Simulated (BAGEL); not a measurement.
# CH5AlOS (SMILES [CH3][Al]([OH])[SH]): levels of theory compared

Aim: a comparison of 4 runs (B3LYP/6-31G*, B3LYP/cc-pVDZ, PBE0/cc-pVDZ, RI-MP2/cc-pVDZ) of CH5AlOS. 

Program for the calculation: BAGEL 1.2.2.

### Step 1. The structure to begin with

CH5AlOS has 9 atoms, charge 0, and is taken as a singlet. As SMILES, `[CH3][Al]([OH])[SH]`. The shape is that of a PBE0-D4/def2-TZVP optimisation. This is one conformer, not always the lowest.

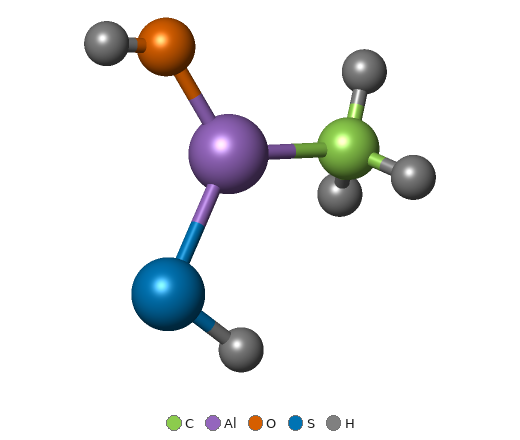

The structure, seen from a chosen angle (carbon green, aluminium purple, oxygen orange, sulfur blue, hydrogen grey).

### Step 2. A single-point energy at B3LYP/6-31G(d) (density fitting with qzvpp-jkfit, spherical functions) (run 1)

job.json reads:

```json
{ "bagel": [

{
  "title": "molecule",
  "basis": "6-31gs.json",
  "df_basis": "qzvpp-jkfit",
  "angstrom": true,
  "geometry": [
    { "atom": "C", "xyz": [   -0.068100,    0.820400,   -1.117800 ] },
    { "atom": "Al", "xyz": [    0.233100,   -0.407800,    0.349600 ] },
    { "atom": "O", "xyz": [    1.608100,   -1.396500,    0.346400 ] },
    { "atom": "S", "xyz": [   -1.137500,   -0.593400,    2.050300 ] },
    { "atom": "H", "xyz": [   -1.009200,    0.601800,   -1.630500 ] },
    { "atom": "H", "xyz": [   -0.128400,    1.853800,   -0.764400 ] },
    { "atom": "H", "xyz": [    0.739400,    0.759000,   -1.850700 ] },
    { "atom": "H", "xyz": [    1.824100,   -2.025500,    1.032100 ] },
    { "atom": "H", "xyz": [   -1.973200,    0.342000,    1.567800 ] }
  ]
},
{ "title": "ks", "xc_func": "b3lyp" },
{ "title": "print", "file": "orbitals.molden", "orbitals": true }

]}
```

The basis set 6-31G* is read from a file made from the Basis Set Exchange's data (not shown).

Started as:

```sh
$ BAGEL_NUM_THREADS=1 BAGEL job.json > job.out
```

Log:

```text
* using 1 threads per process

  ===============================================================
  ===============================================================

  *** Geometry ***

  { "atom" : "C", "xyz" : [     -0.128690,      1.550331,     -2.112336 ] },
  { "atom" : "Al", "xyz" : [      0.440495,     -0.770630,      0.660648 ] },
  { "atom" : "O", "xyz" : [      3.038869,     -2.639003,      0.654601 ] },
  { "atom" : "S", "xyz" : [     -2.149563,     -1.121363,      3.874505 ] },
  { "atom" : "H", "xyz" : [     -1.907112,      1.137237,     -3.081198 ] },
  { "atom" : "H", "xyz" : [     -0.242641,      3.503174,     -1.444507 ] },
  { "atom" : "H", "xyz" : [      1.397263,      1.434302,     -3.497316 ] },
  { "atom" : "H", "xyz" : [      3.447049,     -3.827640,      1.950386 ] },
  { "atom" : "H", "xyz" : [     -3.728808,      0.646286,      2.962713 ] },

  Number of auxiliary basis functions:      498

  Since a DF basis is specified, we compute 2- and 3-index integrals:
    o Being stored without compression. Storage requirement is 0.022 GB

  Number of basis functions:       74
  Number of electrons      :       48

    * METHOD: MOLECULE                             0.22

  *** Kohn-Sham DFT ***

    * Removing 16079 points whose weight is below 1.00e-10
    * Grid points: 118075

  === Nuclear Repulsion ===
   196.3041015270

       - DIIS with orbital gradients will be used.

  === KS iteration (b3lyp / 6-31gs.json) ===
      0       -725.72091558          0.11426860           0.33
      1       -677.90093848          0.14001036           0.32
      2       -682.68798396          0.11651948           0.32
      3       -748.11358579          0.10049019           0.32
      4       -751.35578068          0.08199429           0.32
      5       -755.20343000          0.05354717           0.31
      6       -756.83941932          0.01857008           0.32
      7       -756.97515869          0.01030637           0.32
      8       -757.03301187          0.00653326           0.32
      9       -757.05898115          0.00077984           0.32
     10       -757.05934261          0.00034170           0.32
     11       -757.05939640          0.00005625           0.32
     12       -757.05939826          0.00001465           0.32
     13       -757.05939836          0.00000460           0.32
     14       -757.05939837          0.00000262           0.31
     15       -757.05939837          0.00000040           0.31
     16       -757.05939837          0.00000020           0.32
     17       -757.05939837          0.00000003           0.32
     18       -757.05939837          0.00000001           0.32
    * SCF iteration converged.

    * Permanent dipole moment:
           (    0.056719,    -0.216713,     0.255178) a.u.

    * METHOD: KS                                   6.58

    * METHOD: PRINT                                0.01

  ===============================================================
```

It took 7.2 s on 1 thread of Arm Neoverse V2, shared host; peak memory 0.43 GiB.

### Step 3. A single-point energy at B3LYP/cc-pVDZ (density fitting with qzvpp-jkfit) (run 2)

input.json reads:

```json
{ "bagel": [

{
  "title": "molecule",
  "basis": "cc-pvdz.json",
  "df_basis": "qzvpp-jkfit",
  "angstrom": "true",
  "geometry": [
    { "atom": "C", "xyz": [      -0.068100,       0.820400,      -1.117800 ] },
    { "atom": "Al", "xyz": [       0.233100,      -0.407800,       0.349600 ] },
    { "atom": "O", "xyz": [       1.608100,      -1.396500,       0.346400 ] },
    { "atom": "S", "xyz": [      -1.137500,      -0.593400,       2.050300 ] },
    { "atom": "H", "xyz": [      -1.009200,       0.601800,      -1.630500 ] },
    { "atom": "H", "xyz": [      -0.128400,       1.853800,      -0.764400 ] },
    { "atom": "H", "xyz": [       0.739400,       0.759000,      -1.850700 ] },
    { "atom": "H", "xyz": [       1.824100,      -2.025500,       1.032100 ] },
    { "atom": "H", "xyz": [      -1.973200,       0.342000,       1.567800 ] }
  ]
},

{
  "title": "ks",
  "xc_func": "b3lyp"
},

{
  "title": "print",
  "file": "orbitals.molden",
  "orbitals": "true"
}

]}
```

The basis set cc-pVDZ is read from a file made from the Basis Set Exchange's data (not shown).

Started as:

```sh
$ BAGEL_NUM_THREADS=1 BAGEL input.json > input.out
```

Log:

```text
* using 1 threads per process

  ===============================================================
  ===============================================================

  *** Geometry ***

  { "atom" : "C", "xyz" : [     -0.128690,      1.550331,     -2.112336 ] },
  { "atom" : "Al", "xyz" : [      0.440495,     -0.770630,      0.660648 ] },
  { "atom" : "O", "xyz" : [      3.038869,     -2.639003,      0.654601 ] },
  { "atom" : "S", "xyz" : [     -2.149563,     -1.121363,      3.874505 ] },
  { "atom" : "H", "xyz" : [     -1.907112,      1.137237,     -3.081198 ] },
  { "atom" : "H", "xyz" : [     -0.242641,      3.503174,     -1.444507 ] },
  { "atom" : "H", "xyz" : [      1.397263,      1.434302,     -3.497316 ] },
  { "atom" : "H", "xyz" : [      3.447049,     -3.827640,      1.950386 ] },
  { "atom" : "H", "xyz" : [     -3.728808,      0.646286,      2.962713 ] },

  Number of auxiliary basis functions:      498

  Since a DF basis is specified, we compute 2- and 3-index integrals:
    o Being stored without compression. Storage requirement is 0.032 GB

  Number of basis functions:       89
  Number of electrons      :       48

    * METHOD: MOLECULE                             0.22

  *** Kohn-Sham DFT ***

    * Removing 16079 points whose weight is below 1.00e-10
    * Grid points: 118075

  === Nuclear Repulsion ===
   196.3041015270

       - DIIS with orbital gradients will be used.

  === KS iteration (b3lyp / cc-pvdz.json) ===
      0       -728.02605774          0.07973720           0.41
      1       -651.39385001          0.20782673           0.38
      2       -681.00761545          0.13928339           0.37
      3       -728.95362636          0.11561859           0.38
      4       -749.62901199          0.08504462           0.37
      5       -756.80343893          0.01565089           0.38
      6       -756.80761716          0.01743859           0.38
      7       -757.09161001          0.00485586           0.38
      8       -757.10119694          0.00273416           0.38
      9       -757.10482692          0.00186329           0.38
     10       -757.10708565          0.00031027           0.37
     11       -757.10714243          0.00006864           0.38
     12       -757.10714618          0.00000963           0.37
     13       -757.10714622          0.00000454           0.38
     14       -757.10714623          0.00000104           0.37
     15       -757.10714623          0.00000079           0.38
     16       -757.10714623          0.00000012           0.38
     17       -757.10714623          0.00000007           0.37
     18       -757.10714623          0.00000001           0.38
     19       -757.10714623          0.00000000           0.37
    * SCF iteration converged.

    * Permanent dipole moment:
           (    0.100498,    -0.185117,     0.163685) a.u.

    * METHOD: KS                                   8.18

    * METHOD: PRINT                                0.01

  ===============================================================
```

Wall time 8.7 s (1 thread of Arm Neoverse V2, shared host); peak memory 0.5 GiB.

Run 3 isn't shown in full; the table further down has it.

### Step 4. The energy at RI-MP2/cc-pVDZ (density fitting with qzvpp-jkfit) (run 4)

calc.json reads:

```json
{ "bagel" : [

{
  "title" : "molecule",
  "basis" : "cc-pvdz.json",
  "df_basis" : "qzvpp-jkfit",
  "angstrom" : true,
  "geometry" : [
    { "atom" : "C", "xyz" : [   -0.068100,    0.820400,   -1.117800 ] },
    { "atom" : "Al", "xyz" : [    0.233100,   -0.407800,    0.349600 ] },
    { "atom" : "O", "xyz" : [    1.608100,   -1.396500,    0.346400 ] },
    { "atom" : "S", "xyz" : [   -1.137500,   -0.593400,    2.050300 ] },
    { "atom" : "H", "xyz" : [   -1.009200,    0.601800,   -1.630500 ] },
    { "atom" : "H", "xyz" : [   -0.128400,    1.853800,   -0.764400 ] },
    { "atom" : "H", "xyz" : [    0.739400,    0.759000,   -1.850700 ] },
    { "atom" : "H", "xyz" : [    1.824100,   -2.025500,    1.032100 ] },
    { "atom" : "H", "xyz" : [   -1.973200,    0.342000,    1.567800 ] }
  ]
},
{
  "title" : "hf"
},
{
  "title" : "mp2",
  "ncore" : 12
}

]}
```

The basis set cc-pVDZ is read from a file made from the Basis Set Exchange's data (not shown).

Started as:

```sh
$ BAGEL_NUM_THREADS=1 BAGEL calc.json > calc.out
```

Log:

```text
* using 1 threads per process

  ===============================================================
  ===============================================================

  *** Geometry ***

  { "atom" : "C", "xyz" : [     -0.128690,      1.550331,     -2.112336 ] },
  { "atom" : "Al", "xyz" : [      0.440495,     -0.770630,      0.660648 ] },
  { "atom" : "O", "xyz" : [      3.038869,     -2.639003,      0.654601 ] },
  { "atom" : "S", "xyz" : [     -2.149563,     -1.121363,      3.874505 ] },
  { "atom" : "H", "xyz" : [     -1.907112,      1.137237,     -3.081198 ] },
  { "atom" : "H", "xyz" : [     -0.242641,      3.503174,     -1.444507 ] },
  { "atom" : "H", "xyz" : [      1.397263,      1.434302,     -3.497316 ] },
  { "atom" : "H", "xyz" : [      3.447049,     -3.827640,      1.950386 ] },
  { "atom" : "H", "xyz" : [     -3.728808,      0.646286,      2.962713 ] },

  Number of auxiliary basis functions:      498

  Since a DF basis is specified, we compute 2- and 3-index integrals:
    o Being stored without compression. Storage requirement is 0.032 GB

  Number of basis functions:       89
  Number of electrons      :       48

    * METHOD: MOLECULE                             0.22

  *** RHF ***

  === Nuclear Repulsion ===
   196.3041015270

      * DIIS with orbital gradients will be used.

  === RHF iteration (cc-pvdz.json) ===
      0       -754.93780775          0.01757494           0.08
      1       -755.11035706          0.01169509           0.07
      2       -755.20661186          0.00154522           0.07
      3       -755.20867275          0.00058887           0.07
      4       -755.20895296          0.00009790           0.07
      5       -755.20896457          0.00002390           0.08
      6       -755.20896554          0.00000839           0.07
      7       -755.20896564          0.00000268           0.08
      8       -755.20896565          0.00000106           0.08
      9       -755.20896565          0.00000025           0.07
     10       -755.20896565          0.00000011           0.08
     11       -755.20896565          0.00000004           0.07
     12       -755.20896565          0.00000001           0.08
    * SCF iteration converged.

    * Permanent dipole moment:
           (    0.147935,    -0.230628,     0.179870) a.u.

    * METHOD: HF                                   1.15

  *** RHF ***

  === Nuclear Repulsion ===
   196.3041015270

      * DIIS with orbital gradients will be used.

  === RHF iteration (cc-pvdz.json) ===
      0       -755.20896565          0.00000000           0.07
    * SCF iteration converged.

    * Permanent dipole moment:
           (    0.147935,    -0.230628,     0.179870) a.u.

  === DF-MP2 calculation ===

    * freezing 12 orbitals
    * 3-index integral transformation done
    * assembly done

      MP2 correlation energy:   -0.5309406326      0.04

      MP2 total energy:       -755.7399062851

    * METHOD: MP2                                  0.20

  ===============================================================
```

Wall time 1.8 s (1 thread of Arm Neoverse V2, shared host); peak memory 0.13 GiB.

### Step 5. All runs side by side

| run | level | frozen core orbitals | energy (Eh) | dipole moment (D) | HOMO energy (eV) | LUMO energy (eV) | wall time |
| --- | --- | --- | --- | --- | --- | --- | --- |
| 1 | B3LYP/6-31G* (density fitting with qzvpp-jkfit, spherical functions) | – | -757.059398 | 0.86 | -7.16 | -0.16 | 7.2 s |
| 2 | B3LYP/cc-pVDZ (density fitting with qzvpp-jkfit) | – | -757.107146 | 0.68 | -7.13 | -0.07 | 8.7 s |
| 3 | PBE0/cc-pVDZ (density fitting with qzvpp-jkfit) | – | -756.685059 | 0.80 | -7.44 | 0.09 | 8.7 s |
| 4 | RI-MP2/cc-pVDZ (density fitting with qzvpp-jkfit) | 12 | -755.739906 | – | – | – | 1.8 s |

### Step 6. Outcome

| quantity | value |
| --- | --- |
| run 4: total energy | -755.73991 Eh |
| run 4: correlation energy (12 core orbitals frozen) | -530.9 mEh |

Over runs 1, 2, 3 the dipole moment (its size) runs from 0.68 D (B3LYP/cc-pVDZ) to 0.86 D (B3LYP/6-31G*). Over runs 1, 2, 3 the HOMO–LUMO gap runs from 7.00 eV (B3LYP/6-31G*) to 7.53 eV (PBE0/cc-pVDZ). The two ends differ in method and basis. Totals of different functionals can't be ranked against each other. All runs together took 26 s, the longest 8.7 s.
